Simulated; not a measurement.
# Simulated STM of Ag(331), part 2 of 3

What would an STM show on Ag(331) at several biases?

Plane-wave DFT, PBE-D3(BJ), built-in PAW (the session's first sound run).

So far, work function, upper face (eV): step 2 (relaxing the slab) 4.28.

### Step 3. Band densities for the images

This step: plane-wave DFT, PBE-D3(BJ), built-in PAW; Tersoff-Hamann images.

In the Tersoff-Hamann model the current follows the density of the states between the Fermi level and the bias, at the tip's place. That density is a faint tail, so the mesh is dense, empty bands are added and converged tightly, and narrow windows give the spectrum.

The input, input.yaml:

```yaml
crystal:
  lattice:
    - [2.89206674, 0.0, 0.0]
    - [-1.44603337, 6.30311332, 0.0]
    - [0.0, 0.0, 25.4447931638]
  atoms:
    - { symbol: Ag, position: [0.05263158, 0.10526316, 0.3340565571] }
    - { symbol: Ag, position: [0.736842105, 0.47368421, 0.3709328777] }
    - { symbol: Ag, position: [0.42105263, 0.84210526, 0.4078091984] }
    - { symbol: Ag, position: [0.1057340403, 0.2114856501, 0.4449416156] }
    - { symbol: Ag, position: [0.7916351262, 0.5827463098, 0.4816247929] }
    - { symbol: Ag, position: [0.4753665298, 0.9502089155, 0.5183936312] }
    - { symbol: Ag, position: [0.1609660756, 0.3209005936, 0.5541417818] }
    - { symbol: Ag, position: [0.8477892249, 0.6944397489, 0.593192508] }
    - { symbol: Ag, position: [0.5284383409, 0.0557343564, 0.6297157627] }
    - { symbol: Ag, position: [0.2125470022, 0.4243083582, 0.6622505742] }
kpoints:
  mp_grid: { grid: [22, 10, 1] }
hamiltonian:
  xc: pbe
  dispersion: d3bj
scf:
  occupations: { method: fermi_dirac, width: 0.05 }
  convergence: { dr2_threshold: 1.0e-09 }
  n_extra_bands: 22
efield:
  axis: 3
  dipole_correction: true
  ramp_position: 0.97
  ramp_width: 0.06
output:
  band_densities:
    - { e_range: [-0.1, 0] }
    - { e_range: [-0.5, 0] }
    - { e_range: [-1.0, 0] }
    - { e_range: [0, 0.1] }
    - { e_range: [0, 0.5] }
    - { e_range: [0, 1.0] }
    - { e_range: [-2.0, -1.8] }
    - { e_range: [-1.8, -1.6] }
    - { e_range: [-1.6, -1.4] }
    - { e_range: [-1.4, -1.2] }
    - { e_range: [-1.2, -1.0] }
    - { e_range: [-1.0, -0.8] }
    - { e_range: [-0.8, -0.6] }
    - { e_range: [-0.6, -0.4] }
    - { e_range: [-0.4, -0.2] }
    - { e_range: [-0.2, 0.0] }
    - { e_range: [0.0, 0.2] }
    - { e_range: [0.2, 0.4] }
    - { e_range: [0.4, 0.6] }
    - { e_range: [0.6, 0.8] }
    - { e_range: [0.8, 1.0] }
    - { e_range: [1.0, 1.2] }
    - { e_range: [1.2, 1.4] }
    - { e_range: [1.4, 1.6] }
    - { e_range: [1.6, 1.8] }
    - { e_range: [1.8, 2.0] }
  band_residual_tolerance: 0.0001
  dos: { projected: true, e_range: [-5, 4] }
  write_potential: true
  write_density: true
  volumetric_format: npy
```

The run is started by

```sh
$ dft run input.yaml --threads 4 --pin off --max-ram 6144MiB --backend cpu --events-out ev --progress --plain --runs-dir out
```

Numbers of over 12 decimals in the logs are rounded to 6 here.

The program printed:

```text
[...]
Crystal: 10 atoms, lattice volume = 463.834 Å³
Basis set: ecut = 420 eV, 9025 PW (Γ)
Bands: 117, of which v1, the nominal top of the filled ones, is band 95 counted from 1 (94 counted from 0)
Symmetry: 1 space group operations
[...]
k-points: 112 of 220 (time reversal used)
[...]
SCF iter   1: F=—  HF=-75907.901695 eV  |F-HF|=—  |Δ(HF+E_count)|=         —  Δρ=9.38e-4  dr2=7.41e-3  ethr=1.77e-3  p=-0.004 e·Å  D=-1.41e-3 V/Å  ΔV_dip=0.04 eV  dr2_dipole=5.76e-5  V_vac-E_F(+/−)=4.18/4.15 eV  ⟨swp⟩=6.7  Hψ=52868  notcnv=0  defer=946
[...]
SCF iter   9: F=-75907.912451 eV  HF=-75907.912451 eV  |F-HF|=4.07e-10  |Δ(HF+E_count)|=  9.17e-10  Δρ=1.91e-7  dr2=1.38e-10  ethr=1.00e-12  p=-0.002 e·Å  D=-8.69e-4 V/Å  ΔV_dip=0.02 eV  dr2_dipole=6.20e-13  V_vac-E_F(+/−)=4.27/4.25 eV  ⟨swp⟩=18.9  Hψ=61663  notcnv=0
SCF 1 converged in 9 iterations: F = -75907.912451 eV  dr2 = 1.38e-10
[...]
WARN: The output density's exchange-correlation potential varies sharply where the density is thin. Do not read a vacuum level from v_tot or v_xc, or from such a field of the output density. On a cell that repeats whose density bears no net charge and no dipole along the vacuum's axis use v_es (v_loc + v_h of the components); under efield.dipole_correction with no amplitude use v_es + v_field, which holds any externa [...]
SCF converged after 9 iterations
Free energy (F): -75907.912451 eV
[...]
Internal energy: -75907.889416 eV  (E = F + TS)
E sigma→0 (E₀):  -75907.900933 eV
Entropy (-TS):   -0.023035 eV (-2.304 meV/atom)
Fermi energy:    3.711156 eV
Dipole field:    D = -0.000868 V/Å  (p = -0.002225 e·Å, saw-weighted, corrected)
Work function:   Φ+ = 4.2745 eV   Φ− = 4.2524 eV
[...]
--- Band table (eV; the first three rows and the last of 112) ---
  k-point 0: bands = [... 91 lower, 0.8608, 0.9874, 1.9795, 2.0622, 2.4239, 2.8502, 3.4797, 4.2429, ... 18 higher]
  k-point 1: bands = [... 91 lower, 0.8688, 0.9601, 1.3419, 2.1022, 2.7082, 2.8607, 3.7655, 4.1813, ... 18 higher]
  k-point 2: bands = [... 91 lower, 0.8365, 0.8855, 1.0643, 1.5225, 2.6906, 3.3494, 3.7577, 4.6051, ... 18 higher]
  k-point 111: bands = [... 91 lower, 3.4849, 3.9946, 4.3074, 4.3125, 5.2030, 5.5284, 5.7954, 6.8485, ... 18 higher]
--- Band densities, each state counted as filled ---
  window                                       electrons  max residual (eV)  cut levels
  e_range: [-0.1, 0]                            0.354545             5.1e-6           0
  e_range: [-0.5, 0]                            1.445455             5.1e-6           0
  e_range: [-1, 0]                              2.763636             5.1e-6           0
  e_range: [0, 0.1]                             0.200000             1.7e-5           0
  e_range: [0, 0.5]                             1.327273             4.4e-5           0
  e_range: [0, 1]                               3.018182             5.0e-5           0
  e_range: [-2, -1.8]                           0.527273             1.4e-6           0
  e_range: [-1.8, -1.6]                         0.500000             1.3e-6           0
  e_range: [-1.6, -1.4]                         0.309091             1.4e-6           0
  e_range: [-1.4, -1.2]                         0.536364             1.4e-6           0
  e_range: [-1.2, -1]                           0.490909             1.3e-6           0
  e_range: [-1, -0.8]                           0.536364             1.2e-6           0
  e_range: [-0.8, -0.6]                         0.454545             1.4e-6           0
  e_range: [-0.6, -0.4]                         0.490909             1.3e-6           0
  e_range: [-0.4, -0.2]                         0.654545             1.3e-6           0
  e_range: [-0.2, 0]                            0.627273             5.1e-6           0
  e_range: [0, 0.2]                             0.581818             2.9e-5           0
  e_range: [0.2, 0.4]                           0.490909             3.1e-5           0
  e_range: [0.4, 0.6]                           0.536364             5.0e-5           0
  e_range: [0.6, 0.8]                           0.690909             4.8e-5           0
  e_range: [0.8, 1]                             0.718182             4.2e-5           0
  e_range: [1, 1.2]                             0.754545             4.8e-5           0
  e_range: [1.2, 1.4]                           0.472727             3.3e-5           0
  e_range: [1.4, 1.6]                           0.772727             3.4e-5           0
  e_range: [1.6, 1.8]                           0.909091             3.4e-5           0
  e_range: [1.8, 2]                             0.509091             3.5e-5           0
```

The job ended after 4.7 min (4 threads of Arm Neoverse V1, shared host; peak memory 5.6 GiB; 19 min of CPU time).

Numbers from this step:

```yaml
energy_at_zero_smearing: -75907.9009 eV
work_function_upper_face: 4.274 eV
work_function_lower_face: 4.252 eV
dipole_along_the_normal: -0.002225 e·Å
decay_constant_at_minus_0p1_v: 1.131 Å⁻¹
decay_constant_at_minus_0p5_v: 1.134 Å⁻¹
decay_constant_at_minus_1_v: 1.146 Å⁻¹
decay_constant_at_plus_0p1_v: 1.119 Å⁻¹
decay_constant_at_plus_0p5_v: 1.118 Å⁻¹
decay_constant_at_plus_1_v: 0.9933 Å⁻¹
step_between_the_vacuum_levels: 0.02209 eV
```

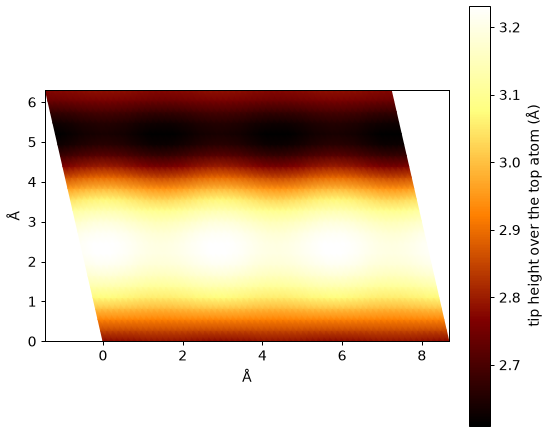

Tip height over the top atom over a1 and a2. Constant current at the density 8.778e-05 e/Å^3, sample bias +0.5 V. The cell is repeated, with its origin at the lower left corner.

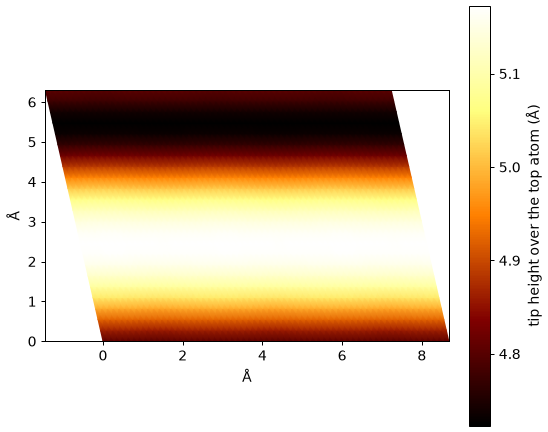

Tip height over the top atom over a1 and a2. Constant current at the density 6.389e-06 e/Å^3, sample bias +1 V. The cell is repeated, with its origin at the lower left corner.

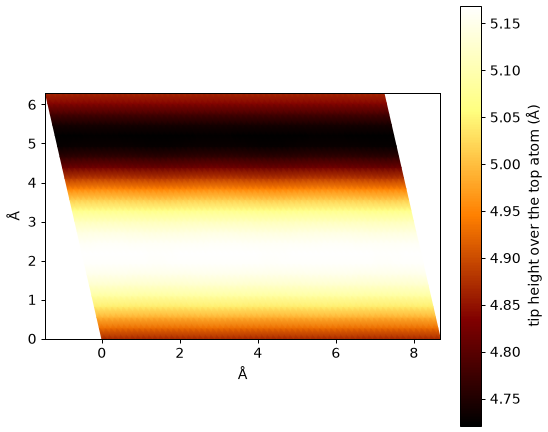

Tip height over the top atom over a1 and a2. Constant current at the density 1.074e-06 e/Å^3, sample bias -0.5 V. The cell is repeated, with its origin at the lower left corner.

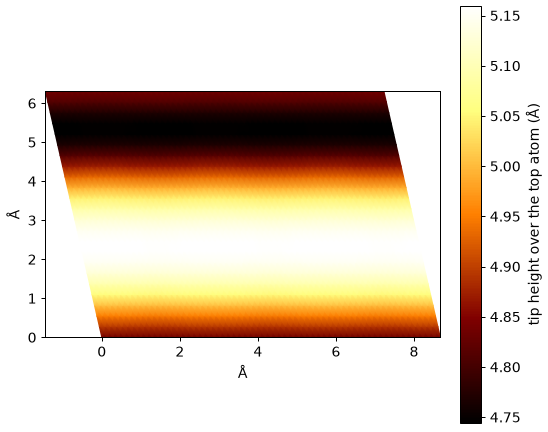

Tip height over the top atom over a1 and a2. Constant current at the density 1.859e-06 e/Å^3, sample bias -1 V. The cell is repeated, with its origin at the lower left corner.

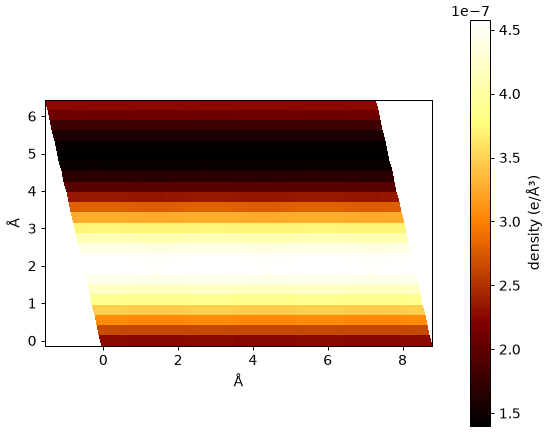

Density over a1 and a2. Constant height 5 Å over the top atom, sample bias -0.1 V. The cell is repeated, with its origin at the lower left corner.

Local density of states 4 A over the top atom against energy, zero at the Fermi level; values in e/(Å³ eV):

```csv
energy (eV),mean over the cell,over Ag (atom 10)
-1.90,2.4e-6,4.2e-6
-1.70,3.7e-6,6.0e-6
-1.50,3.3e-6,5.7e-6
-1.30,6.0e-6,1.0e-5
-1.10,1.0e-5,1.8e-5
-0.90,1.9e-5,3.3e-5
-0.70,8.9e-6,1.6e-5
-0.50,1.8e-5,2.8e-5
-0.30,2.6e-5,4.1e-5
-0.10,2.3e-5,3.6e-5
-0.05,2.9e-5,4.6e-5
0.05,1.6e-5,2.4e-5
0.10,2.2e-5,3.3e-5
0.30,1.8e-5,2.7e-5
0.50,2.4e-5,3.7e-5
0.70,3.1e-5,4.3e-5
0.90,1.4e-4,2.4e-4
1.10,1.8e-4,3.1e-4
1.30,9.1e-5,1.6e-4
1.50,1.2e-4,2.1e-4
1.70,1.1e-4,1.9e-4
1.90,9.6e-5,1.7e-4
```

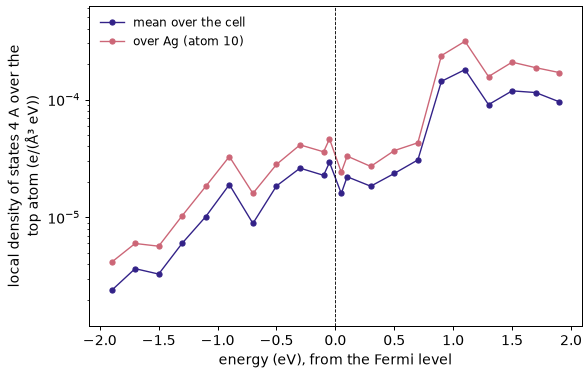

Local density of states 4 A over the top atom against energy.

States from -0.5 to 0 eV. Table of planar mean of the window's density by height over the top atom:

```csv
height over the top atom (Å),planar mean of the window's density (e/Å³)
1.50,0.00205
1.75,0.00130
2.00,8.0e-4
2.25,4.9e-4
2.50,2.9e-4
2.75,1.7e-4
3.00,1.0e-4
3.25,5.8e-5
3.50,3.3e-5
3.75,1.9e-5
4.00,1.1e-5
4.25,6.1e-6
4.50,3.4e-6
4.75,1.9e-6
5.00,1.1e-6
5.25,6.0e-7
5.50,3.3e-7
5.75,1.9e-7
6.00,1.0e-7
6.25,5.8e-8
6.50,3.2e-8
6.75,1.8e-8
7.00,9.7e-9
```

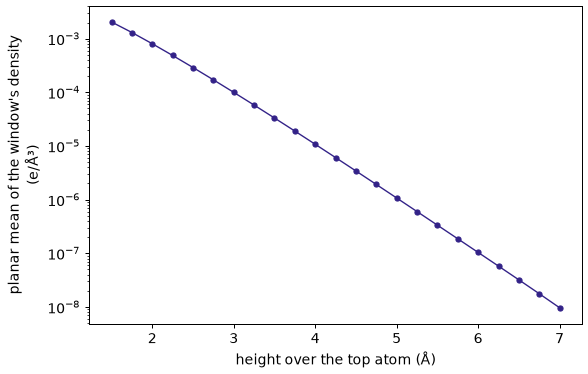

Planar mean of the window's density, plotted against height over the top atom.

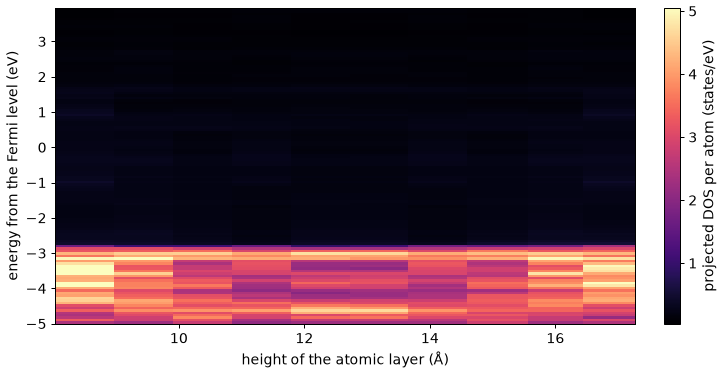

Projected DOS per atom over height of the atomic layer and energy from the Fermi level. Layers: Ag Ag Ag Ag Ag Ag Ag Ag Ag Ag from below.

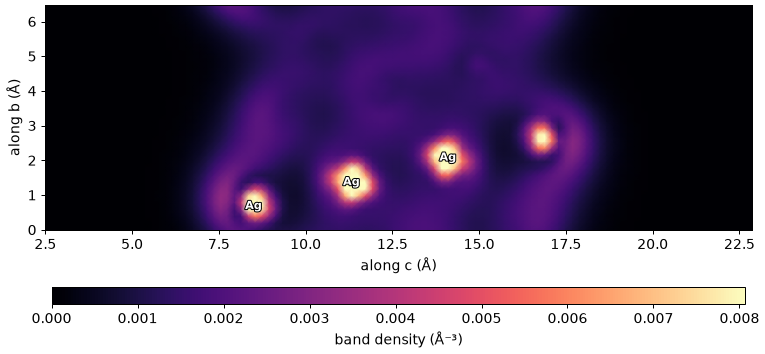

Band density in the cb plane at fractional x = 0.106, with atoms of Ag within 0.2 Å of it. The far vacuum is left out of the map.

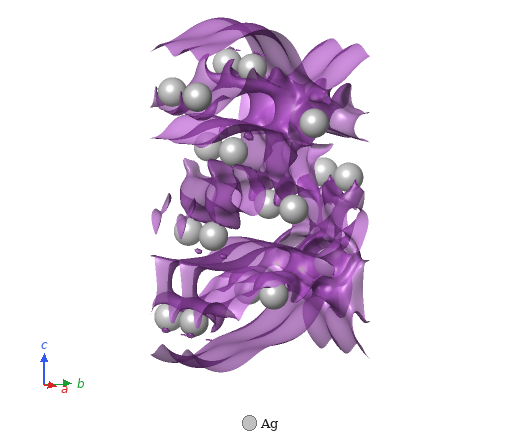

Surface of band density = 0.0014 Å⁻³, which holds about 70 % of the integral of its size. 2×1×1 cells are drawn.

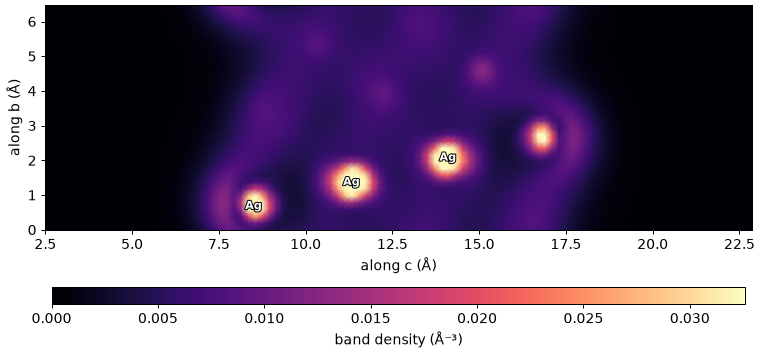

Band density in the cb plane at fractional x = 0.106, with atoms of Ag within 0.2 Å of it. The far vacuum is left out of the map.

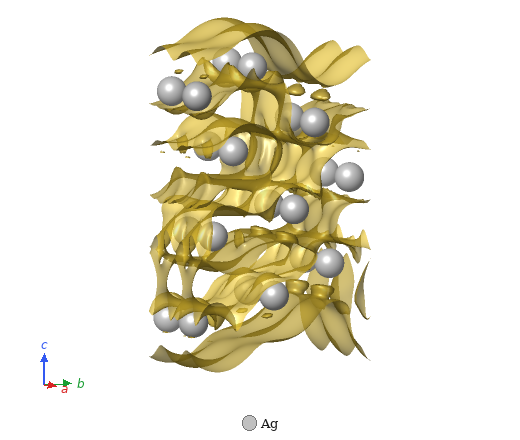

Surface of band density = 0.0059 Å⁻³, which holds about 70 % of the integral of its size. 2×1×1 cells are drawn.

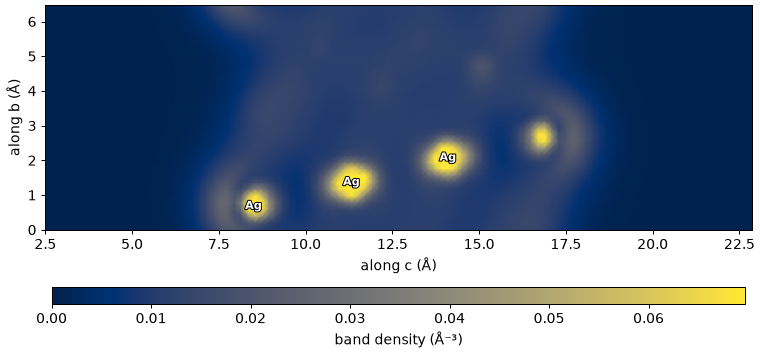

Band density in the cb plane at fractional x = 0.106, with atoms of Ag within 0.2 Å of it. The far vacuum is left out of the map.

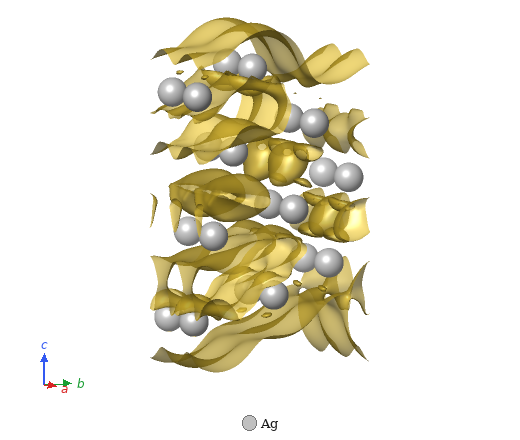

Surface of band density = 0.011 Å⁻³, which holds about 70 % of the integral of its size. 2×1×1 cells are drawn.

By hand: a state at energy E under a flat barrier decays with κ = 0.512 √(barrier in eV) Å⁻¹. For the window at +0.1 V the mean barrier is 4.27 − (+0.05) = 4.22 eV, so κ = 1.05 Å⁻¹ for states at the zone centre; the fit gives 1.12 Å⁻¹. It is larger, as for states with momentum along the surface, which decay faster.

Over the biases and setpoints the corrugation runs from 0.32 to 0.83 Å.

(Continued in part 3 of 3.)

[Logs are printed without paths, hosts, clocks, repeated set-up lines and the standing remarks that a program may print on its own settings, such as how far it seeks lower states.]

[Hosts, paths, dates, database ids (printed as entryN), source tags and the programs' standing remarks are cut or masked in the printed files.]
